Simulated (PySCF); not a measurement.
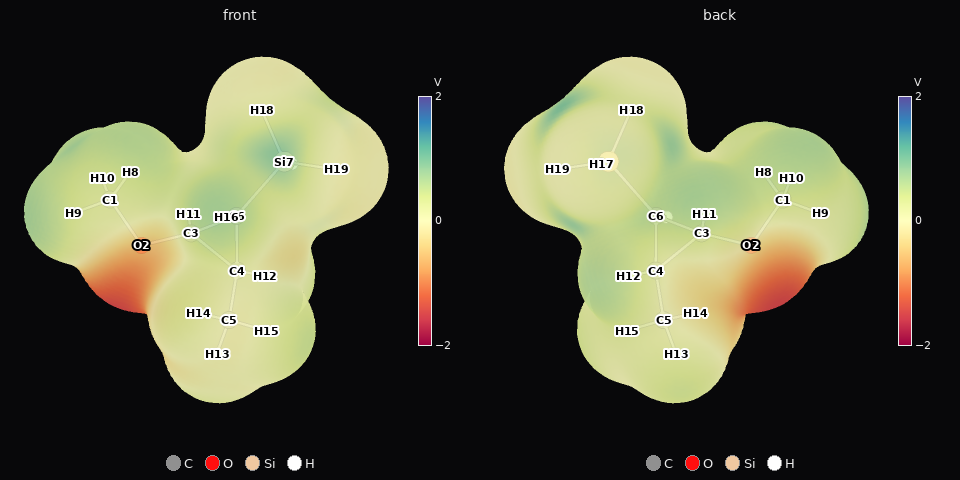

The picture shows: C5H12OSi. The electrostatic potential painted on the density surface at 0.002 e/bohr³, seen from the front and from behind; the colour scale runs from red (negative) to blue (positive).

Geometry: GFN2-xTB.

All numbers below come from PySCF, PBE0/pcSseg-1, SCF density, gas phase, non-relativistic.

```yaml
atoms:
  - { symbol: C, position_ang: [2.5819, 0.0667, 0.2837] }
  - { symbol: O, position_ang: [1.4816, 0.9217, 0.0899] }
  - { symbol: C, position_ang: [0.4261, 0.2971, -0.5680] }
  - { symbol: C, position_ang: [-0.9625, 0.7885, -0.3229] }
  - { symbol: C, position_ang: [-1.2044, 1.9402, 0.6177] }
  - { symbol: C, position_ang: [-0.5406, -0.5553, 0.2234] }
  - { symbol: Si, position_ang: [-1.2107, -2.1640, -0.4723] }
  - { symbol: H, position_ang: [2.3060, -0.8087, 0.8836] }
  - { symbol: H, position_ang: [3.3384, 0.6469, 0.8087] }
  - { symbol: H, position_ang: [2.9860, -0.2800, -0.6758] }
  - { symbol: H, position_ang: [0.6847, -0.0353, -1.5746] }
  - { symbol: H, position_ang: [-1.6241, 0.7770, -1.1822] }
  - { symbol: H, position_ang: [-1.1585, 2.8841, 0.0775] }
  - { symbol: H, position_ang: [-0.4439, 1.9537, 1.3935] }
  - { symbol: H, position_ang: [-2.1866, 1.8525, 1.0805] }
  - { symbol: H, position_ang: [-0.3432, -0.5420, 1.2904] }
  - { symbol: H, position_ang: [-1.3538, -2.0395, -1.9246] }
  - { symbol: H, position_ang: [-0.2711, -3.2460, -0.1638] }
  - { symbol: H, position_ang: [-2.5151, -2.4483, 0.1277] }
```

Which sites attract a positive test charge, and which a negative one?

Answer. A positive charge is drawn to the negative regions and a negative charge to the positive ones. The most negative region (about −1.5 V) lies over O2, the most positive (about +1.0 V) over Si7. O2 is a likely acceptor of a hydrogen bond.

The PBE0/pcSseg-1 NMR shielding run behind this (19 atoms in its input) took 57 s on one thread of Arm Neoverse N1, with a peak memory of 0.85 GiB. The host was shared with other jobs, which can slow a run.
